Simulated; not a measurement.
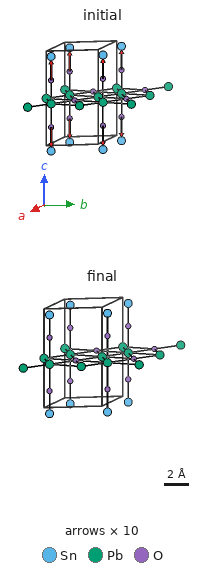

The structure of a crystal of SnPb2O3 (a generated structure, set up in P-6m2) (coarse preliminary run) before (top) and after (bottom) a relaxation, at one scale. The red arrows give the displacements (the part carried along by the change of the cell is left out), 10 times their true length.

A ball-and-stick model of the cell of the calculation, repeated 2 × 2 × 1 with one cell outlined, seen slightly off an axis.

Level of theory: DFT PBE, scalar-relativistic, plane waves, PAW. Settings: plane-wave cutoff 420 eV; k-point mesh 6 × 6 × 2; occupations gaussian; smearing width 0.1 eV; no spin polarisation; cell and atoms relaxed; force threshold 0.04 eV/Å; at most 70 steps.

Describe what moved and what it gained.

The largest moves relative to the cell, 0.18 Å, are those of O atoms. Pb and Sn stay in place. The volume changes by +30.7 %, with a = b 4.499 → 5.031 Å (+11.8 %), c 8.228 → 8.598 Å (+4.5 %). Among the contacts that change: O–Pb 2.598 → 2.905 Å, Pb–Pb 2.598 → 2.905 Å, O–Pb 2.045 → 2.319 Å, O–Sn 2.070 → 1.980 Å. The space group stays P-6m2 (No. 187). After 6 accepted moves (8 points after the start) the energy has fallen by 2.050 eV per cell of the calculation. Largest force component: 2.7 eV/Å at the start, 0.0099 eV/Å at the end. The pressure goes from 15.00 to 0.03 GPa. At 2 points the geometry stayed and the basis and grid were re-selected for the new cell (energy shift of 0.192 eV per cell of the calculation at most each time). Cost: 2.4 min on 1 thread of Intel(R) Xeon(R) Processor @ 2.50GHz (Skylake/Cascade Lake) (shared host), peak memory 0.46 GiB.

Limits of the set-up: the k-point mesh may be coarse for a cell with partly filled bands.
